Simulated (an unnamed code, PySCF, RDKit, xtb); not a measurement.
**Which structure has the formula CH6N+?**

Only the formula CH6N+ is given (charge +1). Aim: find the structure of lowest free energy at 298.15 K, then its properties.

The funnel: GFN2-xTB relaxations, single points with a density functional, relaxations at B3LYP/6-31G*, harmonic vibrations, and a last energy at a higher level. All values are calculated.

## Step 1: Drawing up candidates

All bonding patterns within simple valence rules are listed by program: one Lewis structure each, at most two rings and one unusual centre or charged pair. O–O, O–halogen and N–halogen bonds and N–N–N chains are not drawn. That gives 1 candidate.

```
label   SMILES     spin
 c600  C[NH3+]  singlet
```

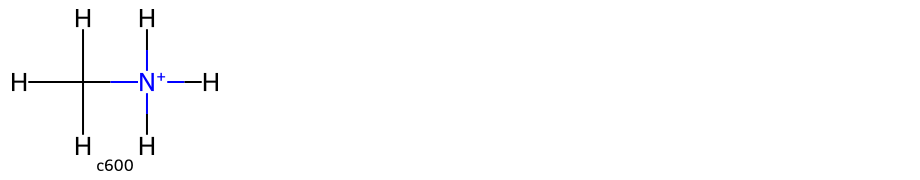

Structural formulas of the candidates.

Candidates are built by distance geometry, with a force field where one applies, in up to four conformers (letters a to d).

## Step 2: First filter: tight binding

All 1 starts are relaxed the same way. One of them, c600a (enumerated, embedded by distance geometry and MMFF94), in full:

The input, start.xyz:

```xyz
8
c600a
C     -1.568912     0.126134     0.765071
N     -2.662019    -0.888638     0.915395
H     -0.876714    -0.266131     0.030036
H     -1.099071     0.212900     1.719413
H     -2.024158     1.015910     0.419808
H     -3.371022    -0.602972     1.611220
H     -2.317853    -1.814924     1.241797
H     -3.183403    -1.039343     0.042863
```

On the command line:

```
$ xtb start.xyz --gfn 2 --opt --chrg 1
```

Log, shortened:

```text
* xtb version 6.7.1
[...]
          :  # basis functions                  14          :
[...]
          :  # electrons                        14          :
[...]
          :  Hamiltonian                  GFN2-xTB          :
[...]
          :  net charge                          1          :
          :  unpaired electrons                  0          :
[...]
   *** convergence criteria satisfied after 9 iterations ***
[...]
   *** GEOMETRY OPTIMIZATION CONVERGED AFTER 5 ITERATIONS ***
[...]
   *** convergence criteria satisfied after 3 iterations ***
[...]
         ::                     SUMMARY                     ::
         :::::::::::::::::::::::::::::::::::::::::::::::::::::
         :: total energy              -7.666304155619 Eh    ::
         :: gradient norm              0.000319713990 Eh/a0 ::
         :: HOMO-LUMO gap             11.115912713783 eV    ::
         ::.................................................::
         :: SCC energy                -7.775643208431 Eh    ::
         :: -> isotropic ES            0.119650795363 Eh    ::
         :: -> anisotropic ES         -0.012199155718 Eh    ::
         :: -> anisotropic XC          0.007631090754 Eh    ::
         :: -> dispersion             -0.001378019317 Eh    ::
         :: repulsion energy           0.109339052812 Eh    ::
         :: add. restraining           0.000000000000 Eh    ::
         :: total charge               1.000000000000 e     ::
         :::::::::::::::::::::::::::::::::::::::::::::::::::::
[...]
         7        2.0000           -0.6852874             -18.6476 (HOMO)
         8                         -0.2767851              -7.5317 (LUMO)
[...]
     #   Z          covCN         q      C6AA      α(0)
     1   6 C        3.680    -0.102    22.672     6.820
     2   7 N        3.482    -0.110    23.389     7.183
     3   1 H        0.925     0.127     1.561     1.954
     4   1 H        0.925     0.127     1.561     1.954
     5   1 H        0.925     0.127     1.561     1.954
     6   1 H        0.859     0.277     0.786     1.389
     7   1 H        0.859     0.277     0.786     1.389
     8   1 H        0.859     0.277     0.786     1.389
[...]
     #   Z sym  total        # sym  WBO       # sym  WBO       # sym  WBO
 ---------------------------------------------------------------------------
     1   6 C    3.877 --     4 H    0.973     5 H    0.973     3 H    0.973
                             2 N    0.956
     2   7 N    3.685 --     1 C    0.956     6 H    0.910     8 H    0.910
                             7 H    0.910
     3   1 H    0.984 --     1 C    0.973
     4   1 H    0.984 --     1 C    0.973
     5   1 H    0.984 --     1 C    0.973
     6   1 H    0.923 --     2 N    0.910
     7   1 H    0.923 --     2 N    0.910
     8   1 H    0.923 --     2 N    0.910
 ---------------------------------------------------------------------------
[...]
molecular dipole:
                 x           y           z       tot (Debye)
 q only:       -4.722      -1.392       1.692
   full:       -4.885      -1.541       1.715      13.728
molecular quadrupole (traceless):
[...]
          | TOTAL ENERGY               -7.666304155619 Eh   |
          | GRADIENT NORM               0.000319713990 Eh/α |
          | HOMO-LUMO GAP              11.115912713783 eV   |
           -------------------------------------------------
[...]
```

## Step 3: Distinct minima at GFN2-xTB

1 of the 1 relaxations converged. 1 distinct structure remains:

```csv
label,start,SMILES after,spin,energy (kcal/mol)
c600a,drawn,C[NH3+],singlet,0.0
```

## Step 4: Single points on the low minima

A choice of the minima (the low ones first, few conformers of a pattern, up to a cap) and the lowest that fell apart get a single point at r2SCAN-D4/def2-SVP on the tight-binding geometry, and one at HF/STO-3G for comparison. The lowest singlets are also tried as triplets at the same geometry (label ending in t). The first, c600a:

The input, input.yaml:

```yaml
crystal:
  periodic: [false, false, false]
  atoms:
    - {symbol: C, position_ang: [-1.596597, 0.087105, 0.765203]}
    - {symbol: "N", position_ang: [-2.686452, -0.908134, 0.922257]}
    - {symbol: H, position_ang: [-0.875012, -0.261961, 0.030134]}
    - {symbol: H, position_ang: [-1.087481, 0.236386, 1.714537]}
    - {symbol: H, position_ang: [-2.004822, 1.038607, 0.432586]}
    - {symbol: H, position_ang: [-3.370786, -0.585943, 1.619694]}
    - {symbol: H, position_ang: [-2.306392, -1.812507, 1.232826]}
    - {symbol: H, position_ang: [-3.175610, -1.050617, 0.028366]}
basis:
  gaussian:
    orbitals: def2-SVP
scf:
  lower_state_search: off
output: {orbitals: {seedname: orbitals}}
hamiltonian:
  xc: {name: r2SCAN}
  dispersion: d4
total_charge: 1
```

On the command line:

```
$ dft run input.yaml --threads 1 --pin off --max-ram 2610MiB --events-out events.jsonl --progress --plain --runs-dir runs
```

Log:

```text
Warning: RAYON_NUM_THREADS=1 ignored (pool sized by the plan → 1); use --threads N
Functional definition: r2SCAN
  name "r2SCAN"
  parameter k0 = 0.174
  parameter k1 = 0.065
  parameter a1 = 4.9479
  exchange = r2scan_x(k0 = k0, k1 = k1, a1 = a1)
  correlation = r2scan_c
these checks for a lower state are left out or cut short: stability, starts, cluster_reference, orbital_swaps, neighbouring_geometries, increment
678 factors; their error is unknown
mean field evaluation 1: about -2602.4914 eV, gradient 7.4e1 eV
mean field evaluation 2: about -2595.2205 eV, gradient 9.2e1 eV
mean field evaluation 4: about -2614.4479 eV, gradient 4.0e0 eV
mean field evaluation 8: about -2614.4486 eV, gradient 3.6e-2 eV
mean field -2614.44860082 eV, -96.0792139433 hartree, gradient 1.8e-6 eV, S^2 0.000000; 0 other end points of the search recorded, 0 dependent functions left out
reference -2614.44860801 eV, -96.0792142075 hartree; 9, 9 occupied and 49, 49 virtual orbitals, 678 factors
Total energy: -2614.46071572 eV, -96.0796591577 hartree
Checks for a lower state left out: stability, starts, cluster_reference, orbital_swaps, neighbouring_geometries, increment
```

Wall time 1.1 s (1 thread of Intel Xeon Platinum 8259CL at 2.50GHz (Skylake/Cascade Lake), shared host).

Relative energies in kcal/mol, each column from its lowest structure that stays in one piece:

```csv
label,SMILES,spin,GFN2-xTB,HF/STO-3G,r2SCAN-D4/def2-SVP
c600a,C[NH3+],singlet,0.0,0.0,0.0
c600at,C[NH3+],triplet,–,–,248.6
```

## Step 5: Third filter: density-functional geometries

2 candidates are relaxed at B3LYP/6-31G* (chosen among the lowest in one piece, with other spins of them). The first, c600a:

The input, input.yaml:

```yaml
crystal:
  periodic: [false, false, false]
  atoms:
    - {symbol: C, position_ang: [-1.596597, 0.087105, 0.765203]}
    - {symbol: N, position_ang: [-2.686452, -0.908134, 0.922257]}
    - {symbol: H, position_ang: [-0.875012, -0.261961, 0.030134]}
    - {symbol: H, position_ang: [-1.087481, 0.236386, 1.714537]}
    - {symbol: H, position_ang: [-2.004822, 1.038607, 0.432586]}
    - {symbol: H, position_ang: [-3.370786, -0.585943, 1.619694]}
    - {symbol: H, position_ang: [-2.306392, -1.812507, 1.232826]}
    - {symbol: H, position_ang: [-3.175610, -1.050617, 0.028366]}
basis:
  gaussian: {orbitals: 6-31G_st_-spherical.json}
total_charge: 1
hamiltonian: {xc: {name: B3LYP}}
scf: {lower_state_search: "off"}
relax: {f_tol: 0.003}
```

The basis set 6-31G* is read from a file made from the Basis Set Exchange's data (not shown).

On the command line:

```
$ dft run input.yaml --threads 1 --pin off --max-ram 2610MiB --events-out events.jsonl --progress --plain --runs-dir runs
```

Log, shortened:

```text
Warning: RAYON_NUM_THREADS=1 ignored (pool sized by the plan → 1); use --threads N
[...]
Functional definition: B3LYP
  name "B3LYP"
[...]
527 factors; integrals over basis functions are off by at most 3.7e-4 eV
[...]
mean field -2618.06398392 eV, -96.2120768214 hartree, gradient 4.5e-6 eV, S^2 0.000000; 0 other end points of the search recorded, 0 dependent functions left out
[...]
reference -2618.06412540 eV, -96.2120820207 hartree; 9, 9 occupied and 31, 31 virtual orbitals, 527 factors
relax step   1: F+E_penalty+E_count = -2618.06398392 eV  Δ(F+E_penalty+E_count) = +0.000e0 eV  max|allowed force component| = 8.236e-1 eV/Å  Δτ_max = 0.0000 Å  (12 SCF iters, accepted)
[...]
relax step   5: F+E_penalty+E_count = -2618.09103650 eV  Δ(F+E_penalty+E_count) = -7.689e-5 eV  max|allowed force component| = 4.487e-3 eV/Å  Δτ_max = 0.0019 Å  (11 SCF iters, accepted)
[...]
Total energy: -2618.09117954 eV, -96.2130762421 hartree
Atom 0 at    -1.570588     0.110985     0.761484 Å, force    -0.000088     0.000028     0.000143 eV/Å
Atom 1 at    -2.684464    -0.906312     0.921930 Å, force    -0.000640    -0.000699    -0.000024 eV/Å
Atom 2 at    -0.868330    -0.267709     0.018942 Å, force    -0.000000    -0.000064    -0.000085 eV/Å
Atom 3 at    -1.081110     0.234690     1.727429 Å, force     0.000106     0.000031     0.000057 eV/Å
Atom 4 at    -2.012941     1.050390     0.430148 Å, force    -0.000016     0.000110    -0.000004 eV/Å
Atom 5 at    -3.379710    -0.599301     1.614631 Å, force     0.000488    -0.000082    -0.000444 eV/Å
Atom 6 at    -2.322600    -1.816701     1.234504 Å, force    -0.000173     0.000578    -0.000138 eV/Å
Atom 7 at    -3.183407    -1.063106     0.036535 Å, force     0.000323     0.000098     0.000495 eV/Å
Dipole moment:    -0.349782    -0.319459     0.050380 e Å
Checks for a lower state left out: stability, starts, cluster_reference, orbital_swaps, neighbouring_geometries, increment
```

It took 6 s on 1 thread of Intel Xeon Platinum 8259CL at 2.50GHz (Skylake/Cascade Lake), shared host.

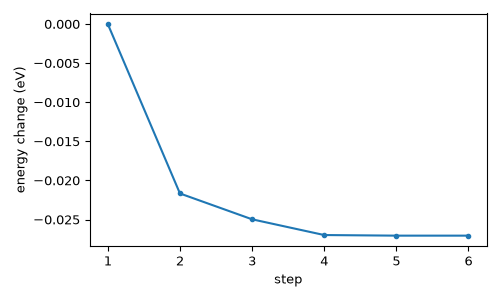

Energy along the run, all evaluated steps.

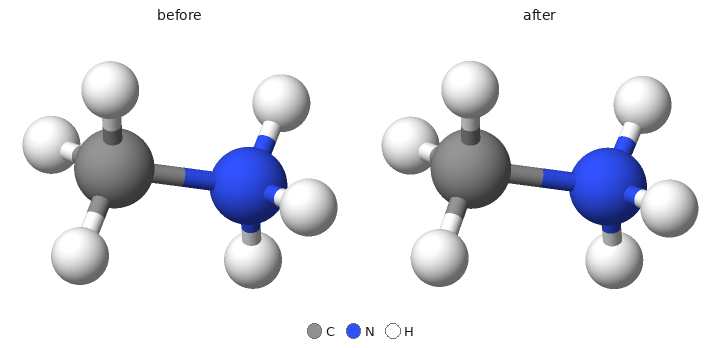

Before and after, at one scale.

After the run. Bond lengths: C1–N2 1.517 Å, C1–H3 1.090 Å, C1–H4 1.090 Å, C1–H5 1.090 Å, N2–H6 1.028 Å, N2–H7 1.028 Å, N2–H8 1.028 Å. Some angles: C1–N2–H6 111.6°, C1–N2–H7 111.6°, C1–N2–H8 111.6°, N2–C1–H3 108.2°, N2–C1–H4 108.2°, N2–C1–H5 108.2°, H6–N2–H7 107.3°, H6–N2–H8 107.3°, H7–N2–H8 107.3°, H3–C1–H4 110.7°.

## Step 6: The relaxed candidates

```csv
label,spin,r2SCAN-D4/def2-SVP (kcal/mol),"B3LYP/6-31G*, relaxed (kcal/mol)",time,note
c600a,singlet,0.0,0.0,6 s,
c600at,triplet,248.6,114.2,67 s,fell apart ([CH2][NH3].[H] ‡)
```

‡ marks the bonded skeleton alone, with all bonds drawn single: no Lewis structure was assigned that passes a check against the bond lengths.

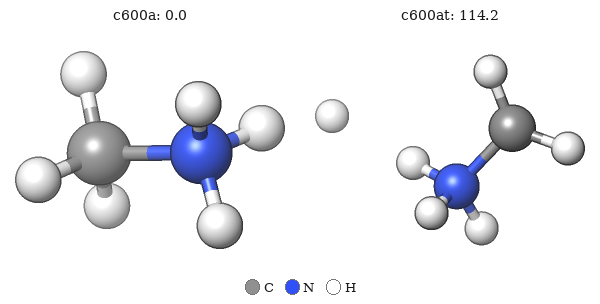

The relaxed structures, with energies at B3LYP/6-31G* in kcal/mol.

## Step 7: Vibrations and thermal terms

The lowest few in one piece go on as finalists (c600at drops out). Harmonic vibrations at B3LYP/6-31G* test each finalist and give the zero-point energy and the thermal terms. The first, c600a:

The input, input.yaml:

```yaml
crystal:
  periodic: [false, false, false]
  atoms:
    - {symbol: C, position_ang: [-1.570588, 0.110985, 0.761484]}
    - {symbol: N, position_ang: [-2.684464, -0.906312, 0.921930]}
    - {symbol: H, position_ang: [-0.868330, -0.267709, 0.018942]}
    - {symbol: H, position_ang: [-1.081110, 0.234690, 1.727429]}
    - {symbol: H, position_ang: [-2.012941, 1.050390, 0.430148]}
    - {symbol: H, position_ang: [-3.379710, -0.599301, 1.614631]}
    - {symbol: H, position_ang: [-2.322600, -1.816701, 1.234504]}
    - {symbol: H, position_ang: [-3.183407, -1.063106, 0.036535]}
basis:
  gaussian: {orbitals: 6-31G_st_-spherical.json}
total_charge: 1
hamiltonian: {xc: {name: B3LYP}}
scf: {lower_state_search: "off"}
phonons: {}
```

The basis set 6-31G* is read from a file made from the Basis Set Exchange's data (not shown).

On the command line:

```
$ dft run input.yaml --threads 1 --pin off --max-ram 2610MiB --events-out events.jsonl --progress --plain --runs-dir runs
```

Log, shortened:

```text
Warning: RAYON_NUM_THREADS=1 ignored (pool sized by the plan → 1); use --threads N
Functional definition: B3LYP
  name "B3LYP"
[...]
527 factors; integrals over basis functions are off by at most 3.8e-4 eV
[...]
mean field -2618.09103706 eV, -96.2130710060 hartree, gradient 4.5e-6 eV, S^2 0.000000; 0 other end points of the search recorded, 0 dependent functions left out
[...]
reference -2618.09117953 eV, -96.2130762419 hartree; 9, 9 occupied and 31, 31 virtual orbitals, 527 factors
[...]
527 factors; integrals over basis functions are off by at most 3.8e-4 eV
[...]
mean field -2618.09088001 eV, -96.2130652347 hartree, gradient 2.5e-6 eV, S^2 0.000000; 0 other end points of the search recorded, 0 dependent functions left out
[...]
reference -2618.09102253 eV, -96.2130704722 hartree; 9, 9 occupied and 31, 31 virtual orbitals, 527 factors
[...]
527 factors; integrals over basis functions are off by at most 3.8e-4 eV
[...]
Atom 1 at    -2.684464    -0.906312     0.921930 Å, force    -0.000645    -0.000723     0.000034 eV/Å
Atom 2 at    -0.868330    -0.267709     0.018942 Å, force    -0.000005    -0.000058    -0.000078 eV/Å
Atom 3 at    -1.081110     0.234690     1.727429 Å, force     0.000113     0.000035     0.000076 eV/Å
Atom 4 at    -2.012941     1.050390     0.430148 Å, force    -0.000020     0.000125    -0.000007 eV/Å
Atom 5 at    -3.379710    -0.599301     1.614631 Å, force     0.000507    -0.000085    -0.000464 eV/Å
Atom 6 at    -2.322600    -1.816701     1.234504 Å, force    -0.000178     0.000606    -0.000151 eV/Å
Atom 7 at    -3.183407    -1.063106     0.036535 Å, force     0.000315     0.000097     0.000474 eV/Å
Dipole moment:    -0.349783    -0.319460     0.050380 e Å
Vibrations: 294.56 921.93 922.00 926.98 1286.76 1286.79 1477.84 1519.10 1519.11 1565.14 1705.00 1705.01 3115.23 3219.85 3219.86 3388.58 3473.09 3473.11 cm⁻¹, zero-point energy 2.170959 eV
Checks for a lower state left out: stability, starts, cluster_reference, orbital_swaps, neighbouring_geometries, increment
```

Run time: 42 s. Hardware: 1 thread of Intel Xeon Platinum 8259CL at 2.50GHz (Skylake/Cascade Lake), shared host.

## Step 8: Zero-point energy and free-energy terms

At 298.15 K and 1 atm, ideal gas, rigid rotor and harmonic oscillator:

```
label   SMILES     spin  point group  lowest mode (cm⁻¹)  zero-point (kcal/mol)  G − E (kcal/mol)
c600a  C[NH3+]  singlet          C3v                 295                   50.1              36.2
```

## Step 9: Energies at the top level

Single points at CCSD(T)/def2-TZVPP on the refined geometries decide the order.

c600a, CCSD(T)/def2-TZVPP:

The input, input.yaml:

```yaml
crystal:
  periodic: [false, false, false]
  atoms:
    - {symbol: C, position_ang: [-1.570588, 0.110985, 0.761484]}
    - {symbol: "N", position_ang: [-2.684464, -0.906312, 0.921930]}
    - {symbol: H, position_ang: [-0.868330, -0.267709, 0.018942]}
    - {symbol: H, position_ang: [-1.081110, 0.234690, 1.727429]}
    - {symbol: H, position_ang: [-2.012941, 1.050390, 0.430148]}
    - {symbol: H, position_ang: [-3.379710, -0.599301, 1.614631]}
    - {symbol: H, position_ang: [-2.322600, -1.816701, 1.234504]}
    - {symbol: H, position_ang: [-3.183407, -1.063106, 0.036535]}
basis:
  gaussian:
    orbitals: def2-TZVPP
total_charge: 1
correlation:
  method: ccsd_t
  frozen_orbitals: {H: 0, C: 1, "N": 1}
```

On the command line:

```
$ dft run input.yaml --threads 1 --pin off --max-ram 2610MiB --events-out events.jsonl --progress --plain --runs-dir runs
```

Log, shortened:

```text
Warning: RAYON_NUM_THREADS=1 ignored (pool sized by the plan → 1); use --threads N
Functional definition: HF
  name "HF"
[...]
834 factors; integrals over basis functions are off by at most 8.5e-4 eV
[...]
mean field -2601.95410409 eV, -95.6200496575 hartree, gradient 2.4e-6 eV, S^2 0.000000; 0 other end points of the search recorded, 0 dependent functions left out
2 core orbitals not correlated: weight in the atoms' cores, before any rotation towards them, 1.000 or more for the frozen orbitals, at most 0.000 for the correlated occupied ones
reference -2601.95410409 eV, -95.6200496575 hartree; 7, 7 occupied and 137, 137 virtual orbitals, 834 factors
second order -10.78490938 eV of doubles, -0.00000000 eV of singles
cycle   1  -11.25805929 eV  change   -4.7e-1 eV  update   5.4e-2
[...]
cycle   7  -11.54580976 eV  change    2.6e-6 eV  update   1.7e-5
perturbative correction -0.36590589 eV, -0.0134467934 hartree
Total energy: -2613.86581974 eV, -96.0577971335 hartree
```

Run time: 13 s. Hardware: 1 thread of Intel Xeon Platinum 8259CL at 2.50GHz (Skylake/Cascade Lake), shared host; peak memory 0.92 GiB.

## Step 10: The ranking

Energies in kcal/mol from c600a; G adds the thermal terms to the CCSD(T)/def2-TZVPP energy. The columns left of the relaxed level are at the tight-binding geometries.

| label | SMILES | spin | GFN2-xTB | HF/STO-3G | r2SCAN-D4/def2-SVP | B3LYP/6-31G* | HF/def2-TZVPP | MP2/def2-TZVPP | CCSD(T)/def2-TZVPP | G | share at equilibrium | T1 |
| --- | --- | --- | --- | --- | --- | --- | --- | --- | --- | --- | --- | --- |
| c600a | C[NH3+] | singlet | 0.0 | 0.0 | 0.0 | 0.0 | 0.0 | 0.0 | 0.0 | 0.0 | 100.0 % | 0.007 |

Lowest found: c600a, `C[NH3+]`, a singlet of point group C3v. Bond lengths: C1–N2 1.517 Å, C1–H3 1.090 Å, C1–H4 1.090 Å, C1–H5 1.090 Å, N2–H6 1.028 Å, N2–H7 1.028 Å, N2–H8 1.028 Å. Some angles: C1–N2–H6 111.6°, C1–N2–H7 111.6°, C1–N2–H8 111.6°, N2–C1–H3 108.2°, N2–C1–H4 108.2°, N2–C1–H5 108.2°, H6–N2–H7 107.3°, H6–N2–H8 107.3°, H7–N2–H8 107.3°, H3–C1–H4 110.7°.

```xyz
8

C    -1.5706    0.1110    0.7615
N    -2.6845   -0.9063    0.9219
H    -0.8683   -0.2677    0.0189
H    -1.0811    0.2347    1.7274
H    -2.0129    1.0504    0.4301
H    -3.3797   -0.5993    1.6146
H    -2.3226   -1.8167    1.2345
H    -3.1834   -1.0631    0.0365
```

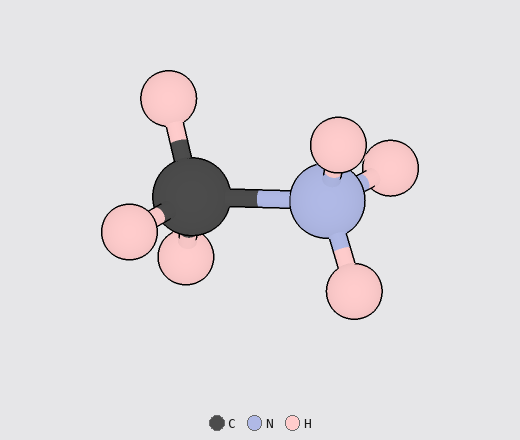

The lowest structure found, seen from a chosen angle (carbon dark grey, nitrogen light blue, hydrogen pink).

## Step 11: Density, orbitals and dipole (PBE0/def2-TZVPD)

Changes to input.yaml since step 9:

```diff
@@ -13,6 +13,8 @@
   gaussian:
-    orbitals: def2-TZVPP
+    orbitals: def2-TZVPD
 total_charge: 1
-correlation:
-  method: ccsd_t
-  frozen_orbitals: {H: 0, C: 1, "N": 1}
+hamiltonian:
+  xc: {name: PBE0}
+output:
+  forces: true
+  orbitals: {seedname: orbitals}
```

On the command line:

```
$ dft run input.yaml --threads 1 --pin off --max-ram 2610MiB --events-out events.jsonl --progress --plain --runs-dir runs
```

Log, shortened:

```text
Warning: RAYON_NUM_THREADS=1 ignored (pool sized by the plan → 1); use --threads N
Functional definition: PBE0
  name "PBE0"
[...]
659 factors; their error is unknown
[...]
mean field -2615.95686045 eV, -96.1346414624 hartree, gradient 2.5e-5 eV, S^2 0.000000; 0 other end points of the search recorded, 0 dependent functions left out
[...]
reference -2615.95688331 eV, -96.1346423024 hartree; 9, 9 occupied and 119, 119 virtual orbitals, 659 factors
Total energy: -2615.95688331 eV, -96.1346423024 hartree
Atom 0 at    -1.570588     0.110985     0.761484 Å, force    -0.298709    -0.272724     0.043132 eV/Å
Atom 1 at    -2.684464    -0.906312     0.921930 Å, force     0.107006     0.097583    -0.015481 eV/Å
Atom 2 at    -0.868330    -0.267709     0.018942 Å, force    -0.062291     0.023423     0.059430 eV/Å
Atom 3 at    -1.081110     0.234690     1.727429 Å, force    -0.045403    -0.016044    -0.075033 eV/Å
Atom 4 at    -2.012941     1.050390     0.430148 Å, force     0.027894    -0.080233     0.027106 eV/Å
Atom 5 at    -3.379710    -0.599301     1.614631 Å, force     0.184362    -0.043132    -0.159649 eV/Å
Atom 6 at    -2.322600    -1.816701     1.234504 Å, force    -0.053063     0.230198    -0.074207 eV/Å
Atom 7 at    -3.183407    -1.063106     0.036535 Å, force     0.140204     0.060928     0.194703 eV/Å
Dipole moment:    -0.333199    -0.304312     0.047993 e Å
```

It took 2.5 s on 1 thread of Intel Xeon Platinum 8259CL at 2.50GHz (Skylake/Cascade Lake), shared host.

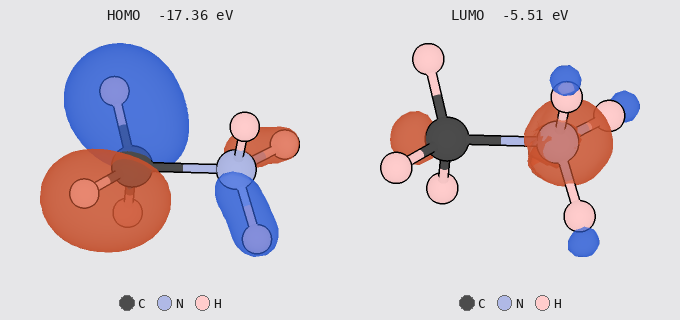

Frontier orbitals of this run, surfaces at ±0.2 Å^-3/2.

(Continued in part 2 of 2.)
